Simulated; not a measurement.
# BiF2: from a guess to a relaxed structure, part 3 of 3

The task: take a trial cell of BiF2 to zero force and stress.

DFT PBE+D3(BJ), scalar-relativistic, plane waves, PAW. Earlier steps stand in the parts before.

## (4) Relaxation on the finer mesh

The end of the coarse run is made exact in the group found at a tolerance of 0.06 Å and reduced to its primitive cell.

input.yaml reads:

```yaml
crystal:
  lattice:
    - [3.4314135412, 0.0, 0.0]
    - [-1.7157067706, 2.9716912976, 0.0]
    - [0.0, 0.0, 5.235359075]
  atoms:
    - { symbol: Bi, position: [0.0, 0.0, 0.5] }
    - { symbol: F, position: [0.3333333333, 0.6666666667, 0.7945991015] }
    - { symbol: F, position: [0.6666666667, 0.3333333333, 0.2054008985] }
basis:
  ecutwfc: 420
kpoints:
  mp_grid: { grid: [18, 18, 10] }
hamiltonian:
  xc: pbe
  dispersion: d3bj
scf:
  occupations: { method: gaussian, width: 0.1 }
output:
  forces: true
  stress: true
  eigenvalues: true
relax:
  adjacent_minimum: "off"
  f_tol: 0.01
  max_steps: 80
  cell: { stress_tol: 0.05 }
```

Launch:

```console
> dft run input.yaml --threads 1 --pin off --max-ram 2048MiB --backend cpu --events-out ev --progress --plain --runs-dir out
```

Standard output:

```text
Warning: RAYON_NUM_THREADS=1 ignored (pool sized by the plan → 1); use --threads N
Engine: dft, x86_64-unknown-linux-gnu
Pseudopotentials: kind: paw
Pseudopotential: Bi, paw, valence charge 15, recommended cutoff 420 eV (normal), Bi.paw
Pseudopotential: F, paw, valence charge 7, recommended cutoff 420 eV (normal), F.paw
Functional definition: PBE
  parameter kappa = 0.804
  parameter beta = 0.06672455060314922
  exchange = pbe_x(kappa = kappa, mu = beta*pi^2/3)
  correlation = pbe_c(beta = beta)
Crystal: 3 atoms, lattice volume = 53.385 Å³
Basis set: ecut = 420 eV, 1073 PW (Γ), exchange–correlation on 48×48×72 points (8 copies of the dense FFT grid, shifted against one another)
Bands: 19, of which v1, the nominal top of the filled ones, is band 15 counted from 1 (14 counted from 0)
Symmetry: 12 space group operations
Space group: P-3m1 (ITA 164), of the structure as read, at distance tolerance 3.8e-5 Å
k-points: 330 of 3240
Non-local potential: Bi, projectors of the file, l = 0: 2, l = 1: 2, l = 2: 2, l = 3: 2
Non-local potential: F, projectors of the file, l = 0: 2, l = 1: 2, l = 2: 1
PAW form: soft (Blöchl's): semilocal exchange-correlation on the pseudo side does not see the compensation charge
PAW one-centre angular grid: Bi, 590 points (default); XC on 64 Gauss nodes
PAW one-centre angular grid: F, 110 points (default); XC on 64 Gauss nodes
Initial density: superposition of atomic densities (neutral atoms: chi_scale 0, normalization atom), corrected by the library's trained network
Initial wavefunctions: pseudopotential atomic-orbital guess
Functional: x = pbe(κ = 0.804, μ = 0.2195149727645171), c = pbe(β = 0.06672455060314922)
SCF iter   1: F=—  HF=-14012.936346 eV  |F-HF|=—  |Δ(HF+E_count)|=         —  Δρ=1.10e-2  dr2=8.52e-2  ethr=1.77e-3  ⟨swp⟩=6.2  Hψ=33411  notcnv=0
preconditioner: auto → LDOS  [metal: Δε(μ)=0.004 eV  Ē_g=19.543 eV  σ=0.100 eV  W_gap=0.02  n_scr=22 (ndim 8)  ℏωp=27.4 eV  f_vac=0.131  D(μ)=1.44/eV (n_scr^D=8)  β→1.0]
SCF iter   2: F=—  HF=-14012.915654 eV  |F-HF|=—  |Δ(HF+E_count)|=   2.07e-2  Δρ=4.21e-3  dr2=8.05e-3  ethr=2.94e-4  ⟨swp⟩=2.2  Hψ=10735  notcnv=0  defer=104
SCF iter   3: F=—  HF=-14012.915240 eV  |F-HF|=—  |Δ(HF+E_count)|=   4.14e-4  Δρ=3.35e-3  dr2=5.03e-3  ethr=2.77e-5  ⟨swp⟩=2.0  Hψ=9990  notcnv=0  defer=104
SCF iter   4: F=—  HF=-14012.914141 eV  |F-HF|=—  |Δ(HF+E_count)|=   1.10e-3  Δρ=2.98e-4  dr2=3.57e-5  ethr=1.73e-5  ⟨swp⟩=2.1  Hψ=8006  notcnv=0  defer=104
SCF iter   5: F=—  HF=-14012.914142 eV  |F-HF|=—  |Δ(HF+E_count)|=   1.20e-6  Δρ=5.91e-5  dr2=1.12e-6  ethr=1.23e-7  ⟨swp⟩=2.5  Hψ=10819  notcnv=0  defer=104
SCF iter   6: F=-14012.914144 eV  HF=-14012.914144 eV  |F-HF|=9.04e-9  |Δ(HF+E_count)|=   2.08e-6  Δρ=1.59e-5  dr2=7.97e-8  ethr=3.45e-10  ⟨swp⟩=8.4  Hψ=35395  notcnv=0
SCF 1 converged in 6 iterations: F = -14012.914144 eV  dr2 = 7.97e-8
relax step   1: F+E_penalty+E_count = -14012.91414389 eV  Δ(F+E_penalty+E_count) = +0.000e0 eV  max|allowed force component| = 7.227e-3 eV/Å  Δτ_max = 0.0000 Å  P = +0.117 GPa  Ω = 53.385 Å³  (6 SCF iters, dr2 threshold 1.00e-7 eV, accepted)
Crystal: 3 atoms, lattice volume = 53.578 Å³
Basis set: ecut = 420 eV, 1085 PW (Γ), exchange–correlation on 48×48×72 points (8 copies of the dense FFT grid, shifted against one another)
Initial density: handed on by an earlier stage of this run
Initial wavefunctions: those handed on with the density
iter 1 solved again at ethr=7.14e-7 eV; its pass at ethr=3.10e-3 eV (dr2=2.07e-4 eV) is discarded
SCF iter   1: F=—  HF=-14012.914062 eV  |F-HF|=—  |Δ(HF+E_count)|=         —  Δρ=6.75e-4  dr2=2.29e-4  ethr=7.14e-7  ⟨swp⟩=3.1  Hψ=42307  notcnv=0
preconditioner: auto → LDOS  [metal: Δε(μ)=0.006 eV  Ē_g=19.495 eV  σ=0.100 eV  W_gap=0.03  n_scr=22 (ndim 8)  ℏωp=27.3 eV  f_vac=0.133  D(μ)=1.46/eV (n_scr^D=8)  β→1.0]
SCF iter   2: F=—  HF=-14012.913950 eV  |F-HF|=—  |Δ(HF+E_count)|=   1.11e-4  Δρ=3.33e-4  dr2=3.12e-5  ethr=7.14e-7  ⟨swp⟩=2.0  Hψ=10944  notcnv=0
SCF iter   3: F=—  HF=-14012.913941 eV  |F-HF|=—  |Δ(HF+E_count)|=   9.63e-6  Δρ=9.72e-5  dr2=5.70e-6  ethr=1.07e-7  ⟨swp⟩=2.0  Hψ=11049  notcnv=0
SCF iter   4: F=—  HF=-14012.913940 eV  |F-HF|=—  |Δ(HF+E_count)|=   8.54e-7  Δρ=2.88e-5  dr2=8.34e-7  ethr=1.96e-8  ⟨swp⟩=2.0  Hψ=9012  notcnv=0
SCF iter   5: F=-14012.913940 eV  HF=-14012.913940 eV  |F-HF|=6.89e-8  |Δ(HF+E_count)|=   1.18e-7  Δρ=1.28e-5  dr2=8.11e-8  ethr=1.01e-9  ⟨swp⟩=6.3  Hψ=29527  notcnv=0
SCF 2 converged in 5 iterations: F = -14012.913940 eV  dr2 = 8.11e-8
relax step   2: F+E_penalty+E_count = -14012.91393965 eV  Δ(F+E_penalty+E_count) = +2.042e-4 eV  max|allowed force component| = 1.282e-2 eV/Å  Δτ_max = 0.0030 Å  P = -0.075 GPa  Ω = 53.578 Å³  energy of the carried Pulay correction = -5.692e-4 eV  (5 SCF iters, dr2 threshold 2.92e-7 eV, accepted)
Crystal: 3 atoms, lattice volume = 53.687 Å³
iter 1 solved again at ethr=7.64e-7 eV; its pass at ethr=3.10e-3 eV (dr2=2.22e-4 eV) is discarded
SCF iter   1: F=—  HF=-14012.913861 eV  |F-HF|=—  |Δ(HF+E_count)|=         —  Δρ=8.77e-4  dr2=2.36e-4  ethr=7.64e-7  ⟨swp⟩=2.6  Hψ=39461  notcnv=0
preconditioner: auto → LDOS  [metal: Δε(μ)=0.004 eV  Ē_g=19.500 eV  σ=0.100 eV  W_gap=0.02  n_scr=22 (ndim 8)  ℏωp=27.3 eV  f_vac=0.137  D(μ)=1.45/eV (n_scr^D=8)  β→1.0]
SCF iter   2: F=—  HF=-14012.913801 eV  |F-HF|=—  |Δ(HF+E_count)|=   6.02e-5  Δρ=4.43e-4  dr2=5.00e-5  ethr=7.64e-7  ⟨swp⟩=2.0  Hψ=9300  notcnv=0
SCF iter   3: F=—  HF=-14012.913697 eV  |F-HF|=—  |Δ(HF+E_count)|=   1.04e-4  Δρ=6.50e-5  dr2=2.03e-6  ethr=1.73e-7  ⟨swp⟩=2.0  Hψ=8491  notcnv=0
SCF iter   4: F=—  HF=-14012.913692 eV  |F-HF|=—  |Δ(HF+E_count)|=   5.11e-6  Δρ=1.72e-5  dr2=3.06e-7  ethr=7.00e-9  ⟨swp⟩=2.1  Hψ=9696  notcnv=0
SCF iter   5: F=—  HF=-14012.913692 eV  |F-HF|=—  |Δ(HF+E_count)|=   3.22e-8  Δρ=1.12e-5  dr2=5.66e-8  ethr=1.06e-9  ⟨swp⟩=2.4  Hψ=8462  notcnv=0
SCF iter   6: F=-14012.913692 eV  HF=-14012.913692 eV  |F-HF|=6.18e-11  |Δ(HF+E_count)|=   8.91e-9  Δρ=8.09e-7  dr2=3.33e-10  ethr=1.04e-10  ⟨swp⟩=5.1  Hψ=23493  notcnv=0
SCF 3 converged in 6 iterations: F = -14012.913692 eV  dr2 = 3.33e-10
relax step   3: F+E_penalty+E_count = -14012.91369226 eV  Δ(F+E_penalty+E_count) = +2.474e-4 eV  max|allowed force component| = 7.351e-3 eV/Å  Δτ_max = 0.0060 Å  P = +0.015 GPa  Ω = 53.687 Å³  energy of the carried Pulay correction = -8.970e-4 eV  (6 SCF iters, dr2 threshold 3.00e-8 eV, accepted)
Initial wavefunctions: pseudopotential atomic-orbital guess (no wavefunctions were taken with the density)
iter 1 solved again at ethr=8.09e-8 eV; its pass at ethr=3.10e-3 eV (dr2=2.35e-5 eV) is discarded
SCF iter   1: F=—  HF=-14012.914774 eV  |F-HF|=—  |Δ(HF+E_count)|=         —  Δρ=9.96e-5  dr2=5.94e-7  ethr=8.09e-8  ⟨swp⟩=3.3  Hψ=53207  notcnv=0
preconditioner: auto → LDOS  [metal: Δε(μ)=0.005 eV  Ē_g=19.500 eV  σ=0.100 eV  W_gap=0.03  n_scr=22 (ndim 8)  ℏωp=27.3 eV  f_vac=0.137  D(μ)=1.46/eV (n_scr^D=8)  β→1.0]
SCF iter   2: F=—  HF=-14012.914734 eV  |F-HF|=—  |Δ(HF+E_count)|=   4.02e-5  Δρ=3.35e-5  dr2=2.95e-7  ethr=2.05e-9  ⟨swp⟩=2.0  Hψ=10744  notcnv=0
SCF iter   3: F=—  HF=-14012.914733 eV  |F-HF|=—  |Δ(HF+E_count)|=   1.21e-7  Δρ=4.91e-6  dr2=4.33e-9  ethr=1.02e-9  ⟨swp⟩=2.0  Hψ=8749  notcnv=0
SCF iter   4: F=—  HF=-14012.914733 eV  |F-HF|=—  |Δ(HF+E_count)|=   4.58e-8  Δρ=1.80e-6  dr2=1.84e-9  ethr=1.49e-11  ⟨swp⟩=2.0  Hψ=9214  notcnv=0
SCF iter   5: F=—  HF=-14012.914733 eV  |F-HF|=—  |Δ(HF+E_count)|=  2.87e-10  Δρ=1.07e-6  dr2=4.42e-10  ethr=6.34e-12  ⟨swp⟩=1.2  Hψ=6752  notcnv=0
SCF iter   6: F=-14012.914733 eV  HF=-14012.914733 eV  |F-HF|=1.64e-11  |Δ(HF+E_count)|=  6.55e-11  Δρ=1.71e-7  dr2=1.42e-11  ethr=1.00e-12  ⟨swp⟩=5.1  Hψ=35455  notcnv=0
SCF 4 converged in 6 iterations: F = -14012.914733 eV  dr2 = 1.42e-11
relax step   4: F+E_penalty+E_count = -14012.91473348 eV  Δ(F+E_penalty+E_count) = -1.041e-3 eV  max|allowed force component| = 7.168e-3 eV/Å  Δτ_max = 0.0000 Å  P = +0.055 GPa  Ω = 53.687 Å³  stress off target by 1.27e-1 GPa  SCF on the basis re-selected at this cell (its energy is not comparable with the rows above)  (6 SCF iters)
basis re-selected at this cell: Δ(F+E_penalty+E_count) = -1.041e-3 eV, ΔP = +0.040 GPa vs the last step (what re-selecting the basis moved, of the pressure what is left beyond the Pulay correction that the steps carried, after the strain that the cell walked since its last selection, with what the two solves' SCF thresholds leave and, on support functions, any second-order correction that the steps lacked; it is no measure of the basis error at this ecutwfc). This SCF's stress stands 1.27e-1 GPa from its target on what of the cell is left free (relax.cell.stress_tol is 5.00e-2 GPa) and its largest allowed force component is 7.17e-3 eV/Å (relax.f_tol is 1.00e-2 eV/Å): not within both, so this SCF does not close the relaxation
Crystal: 3 atoms, lattice volume = 53.708 Å³
iter 1 solved again at ethr=3.34e-8 eV; its pass at ethr=3.10e-3 eV (dr2=9.69e-6 eV) is discarded
SCF iter   1: F=—  HF=-14012.914785 eV  |F-HF|=—  |Δ(HF+E_count)|=         —  Δρ=2.12e-4  dr2=1.35e-5  ethr=3.34e-8  ⟨swp⟩=3.0  Hψ=42324  notcnv=0
preconditioner: auto → LDOS  [metal: Δε(μ)=0.011 eV  Ē_g=19.502 eV  σ=0.100 eV  W_gap=0.06  n_scr=22 (ndim 8)  ℏωp=27.3 eV  f_vac=0.136  D(μ)=1.44/eV (n_scr^D=8)  β→1.0]
SCF iter   2: F=—  HF=-14012.914692 eV  |F-HF|=—  |Δ(HF+E_count)|=   9.34e-5  Δρ=7.61e-5  dr2=2.91e-6  ethr=3.34e-8  ⟨swp⟩=2.0  Hψ=11075  notcnv=0
SCF iter   3: F=—  HF=-14012.914691 eV  |F-HF|=—  |Δ(HF+E_count)|=   6.80e-7  Δρ=2.01e-5  dr2=1.30e-7  ethr=1.00e-8  ⟨swp⟩=2.0  Hψ=11055  notcnv=0
SCF iter   4: F=-14012.914691 eV  HF=-14012.914691 eV  |F-HF|=2.03e-8  |Δ(HF+E_count)|=   7.51e-9  Δρ=7.12e-6  dr2=3.24e-8  ethr=1.40e-10  ⟨swp⟩=6.6  Hψ=30514  notcnv=0
SCF 5 converged in 4 iterations: F = -14012.914691 eV  dr2 = 3.24e-8
relax step   5: F+E_penalty+E_count = -14012.91469094 eV  Δ(F+E_penalty+E_count) = +4.254e-5 eV  max|allowed force component| = 2.156e-3 eV/Å  Δτ_max = 0.0004 Å  P = +0.021 GPa  Ω = 53.708 Å³  energy of the carried Pulay correction = -7.570e-5 eV  (4 SCF iters, dr2 threshold 4.06e-8 eV, accepted)
iter 1 solved again at ethr=7.76e-8 eV; its pass at ethr=3.10e-3 eV (dr2=2.25e-5 eV) is discarded
SCF iter   1: F=—  HF=-14012.914867 eV  |F-HF|=—  |Δ(HF+E_count)|=         —  Δρ=2.08e-5  dr2=5.48e-8  ethr=7.76e-8  ⟨swp⟩=3.3  Hψ=53266  notcnv=0
preconditioner: auto → LDOS  [metal: Δε(μ)=0.011 eV  Ē_g=19.503 eV  σ=0.100 eV  W_gap=0.06  n_scr=22 (ndim 8)  ℏωp=27.3 eV  f_vac=0.136  D(μ)=1.44/eV (n_scr^D=8)  β→1.0]
SCF iter   2: F=—  HF=-14012.914774 eV  |F-HF|=—  |Δ(HF+E_count)|=   9.29e-5  Δρ=6.55e-6  dr2=1.78e-8  ethr=1.89e-10  ⟨swp⟩=2.3  Hψ=11231  notcnv=0
SCF iter   3: F=—  HF=-14012.914774 eV  |F-HF|=—  |Δ(HF+E_count)|=   2.26e-9  Δρ=2.08e-6  dr2=2.87e-9  ethr=6.14e-11  ⟨swp⟩=2.0  Hψ=10933  notcnv=0
SCF iter   4: F=—  HF=-14012.914774 eV  |F-HF|=—  |Δ(HF+E_count)|=  4.35e-10  Δρ=9.19e-7  dr2=4.33e-10  ethr=9.88e-12  ⟨swp⟩=2.1  Hψ=11056  notcnv=0
SCF iter   5: F=-14012.914774 eV  HF=-14012.914774 eV  |F-HF|=7.28e-12  |Δ(HF+E_count)|=  6.18e-11  Δρ=1.67e-7  dr2=1.16e-11  ethr=1.00e-12  ⟨swp⟩=5.9  Hψ=38500  notcnv=0
SCF 6 converged in 5 iterations: F = -14012.914774 eV  dr2 = 1.16e-11
relax step   6: F+E_penalty+E_count = -14012.91477429 eV  Δ(F+E_penalty+E_count) = -8.336e-5 eV  max|allowed force component| = 2.199e-3 eV/Å  Δτ_max = 0.0000 Å  P = +0.023 GPa  Ω = 53.708 Å³  stress off target by 2.55e-2 GPa  SCF on the basis re-selected at this cell (its energy is not comparable with the rows above)  (5 SCF iters)
basis re-selected at this cell: Δ(F+E_penalty+E_count) = -8.336e-5 eV, ΔP = +0.002 GPa vs the last step (what re-selecting the basis moved, of the pressure what is left beyond the Pulay correction that the steps carried, after the strain that the cell walked since its last selection, with what the two solves' SCF thresholds leave and, on support functions, any second-order correction that the steps lacked; it is no measure of the basis error at this ecutwfc). This SCF's stress stands 2.55e-2 GPa from its target on what of the cell is left free (relax.cell.stress_tol is 5.00e-2 GPa) and its largest allowed force component is 2.20e-3 eV/Å (relax.f_tol is 1.00e-2 eV/Å): within both
SCF converged after 5 iterations
Free energy (F): -14012.914774 eV
Harris-Foulkes:  -14012.914774 eV  (|F-HF|=7.28e-12)
Internal energy: -14012.907562 eV  (E = F + TS)
E sigma→0 (E₀):  -14012.911168 eV
Entropy (-TS):   -0.007212 eV (-2.404 meV/atom)
Fermi energy:    7.678822 eV
--- Per-component energies (eV) ---
  E_band       = -189.861737
  E_kinetic    = 711.974597
  E_local      = -2741.270120  (includes V_loc(G=0)·N_el)
  E_nonlocal   = 709.453016
  E_hartree    = 947.901993
  E_xc         = -311.253646
  E_vxc        = -348.920793  (∫ρ·V_xc dr)
  E_paw        = -11062.734716  (= ΣΔE_a)
  E_vpaw       = -416.905995  (= ΣTr[D̂ρ^β])
  E_aug_tail   = 0.003587  (compensation charges beyond the density's cutoff)
  E_ewald      = -2266.477737
  E_disp       = -0.504536  (pairwise vdW)
  E_smearing   = -0.007212  (= −TS)
  E_closure    = -0.000000  (closes the sum)
  Σ components = -14012.914774   (vs F -14012.914774, Δ=0.00e0)
--- Forces (eV/Å), atoms counted from 1 ---
  atom   1  Bi     0.00000000    -0.00000000     0.00000000
  atom   2  F      0.00000000     0.00000000    -0.00219863
  atom   3  F     -0.00000000    -0.00000000     0.00219863
  max |Σ_I F_I| component: 4.34e-19 eV/Å
--- Stress (GPa, compression-positive) ---
        0.025545      -0.000000       0.000000
       -0.000000       0.025545       0.000000
        0.000000       0.000000       0.017821
  P = ⅓ Tr σ = 0.0230 GPa (0.230 kbar)
--- Band table (eV; the first three rows and the last of 330) ---
  k-point 0: bands = ["-16.3805", "-16.2716", "-16.2716", "-16.2233", "-16.2233", "-15.8148", "-15.4439", "-4.7184", "3.0738", "3.2449", "3.2449", "3.2749", "3.2749", "3.5955", "8.3270", "12.6517", "12.6517", "14.5447", "17.9957"]
  k-point 1: bands = ["-16.3804", "-16.2716", "-16.2716", "-16.2233", "-16.2233", "-15.8062", "-15.4533", "-4.7167", "2.9650", "3.2105", "3.2105", "3.3108", "3.3108", "3.7380", "8.2473", "12.6479", "12.6479", "14.6933", "18.0116"]
  k-point 2: bands = ["-16.3801", "-16.2716", "-16.2716", "-16.2233", "-16.2233", "-15.7810", "-15.4806", "-4.7124", "2.7855", "3.1701", "3.1701", "3.3546", "3.3546", "4.0096", "8.0385", "12.6381", "12.6381", "15.1135", "18.0489"]
  k-point 329: bands = ["-16.5332", "-16.5332", "-16.2659", "-16.2171", "-16.2171", "-15.1110", "-15.1110", "-3.0437", "1.4324", "1.4324", "1.8971", "3.3747", "3.3747", "4.4154", "7.8875", "7.8875", "10.8815", "17.4171", "17.4171"]
--- Relaxed structure (4 steps of the walk, 4 accepted, 2 SCFs on fresh bases) ---
  F+E_penalty+E_count = -14012.91477429 eV   max|allowed force component| = 2.199e-3 eV/Å   (the final SCF, on the basis selected at the relaxed cell)
  cell:  # Å, volume = 53.7077 Å³
    - [3.421310444621131, -9.360618207748095e-34, 6.552432745423667e-33]
    - [-1.7106552223105655, 2.9629417592749325, 9.943267829695275e-19]
    - [8.926022194076547e-33, 1.7517491641767587e-18, 5.298108582216117]
  atoms:
    - { symbol: Bi, position: [-2.407412430484045e-34, -2.8888949165808538e-34, 0.49999999999999994] }
    - { symbol: F, position: [0.3333333333333333, 0.6666666666666666, 0.7928066364976923] }
    - { symbol: F, position: [0.6666666666666666, 0.3333333333333333, 0.20719336350230766] }
```

Run time: 1.9 min. Hardware: 1 thread of Intel Xeon Platinum 8259CL at 2.50GHz (Skylake/Cascade Lake), shared host; peak memory 0.62 GiB.

Step by step:

| step | E - E(step 1) (eV/cell) | largest force component (eV/Å) | pressure (GPa) | volume (Å³) |
| --- | --- | --- | --- | --- |
| 1 | 0.0000 | 0.0072 | 0.12 | 53.39 |
| 2 | 0.0002 | 0.0128 | -0.07 | 53.58 |
| 3 | 0.0005 | 0.0074 | 0.01 | 53.69 |
| 4 | -0.0006 | 0.0072 | 0.05 | 53.69 |
| 5 | -0.0005 | 0.0022 | 0.02 | 53.71 |
| 6 | -0.0006 | 0.0022 | 0.02 | 53.71 |

Step 1 is the start. Steps 4, 6 each repeat the geometry before them on a plane-wave basis chosen anew, so the energy can jump there without any move.

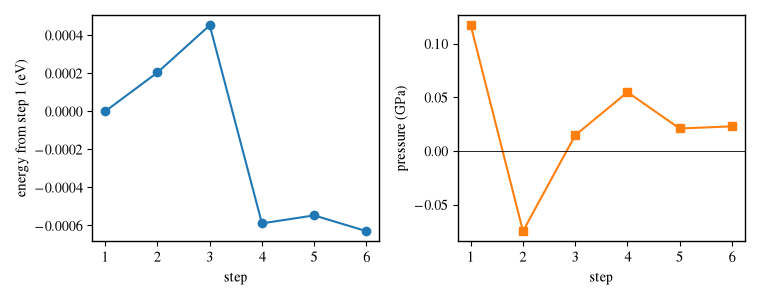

Energy and pressure along the relaxation.

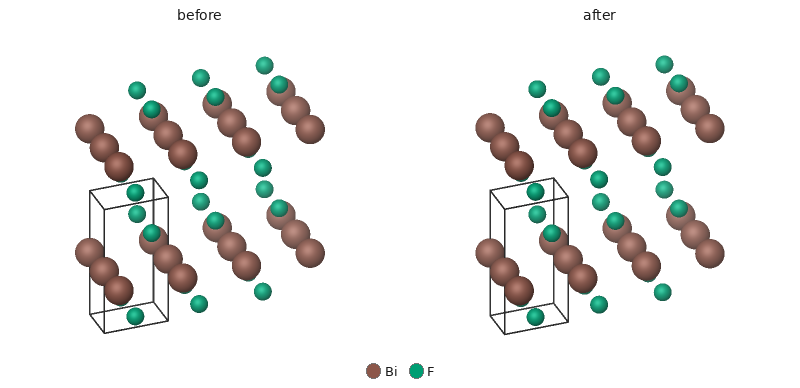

Before and after, at one scale. The change is too small to see at this scale.

|  | before | after | change |
| --- | --- | --- | --- |
| a (Å) | 3.431 | 3.421 | -0.3 % |
| b (Å) | 3.431 | 3.421 | -0.3 % |
| c (Å) | 5.235 | 5.298 | +1.2 % |
| volume (Å³/atom) | 17.80 | 17.90 | +0.6 % |
| shortest distance (Å) | 2.511 | 2.512 | 0.0 % |
| space group (0.01 Å) | P-3m1 | P-3m1 | same |

Forces and stress were held to the start's 12 operations: a distortion of lower symmetry was not tested.

## (5) What came out

The summary covers parts 1 to 3. Changes of volume or cell count from the first structure of part 1.

| quantity | value |
| --- | --- |
| symmetry at the end (tolerance 0.05 Å) | space group P-3m1 (No. 164) |
| conventional cell | a = 3.421 Å, b = 3.421 Å, c = 5.298 Å, α = 90.00°, β = 90.00°, γ = 120.00° |
| volume | 17.90 Å³/atom |
| energy over the elements (uncorrected; H, N, O, F and Cl as molecules) | -1.57 eV/atom |
| gap on the mesh | none (metal) |

In words: The space group P-3m1 (No. 164) is kept, and the volume per atom grows by 20.9 % from the first guess. It lies below the elements, which doesn't yet make it stable: competing phases were not computed in this session. No finished test with a distortion of lower symmetry is shown, so the end may be a saddle point. Spin-orbit coupling is left out for Bi. The final runs have no spin polarisation, so no magnetic state was tried and one may lie lower.
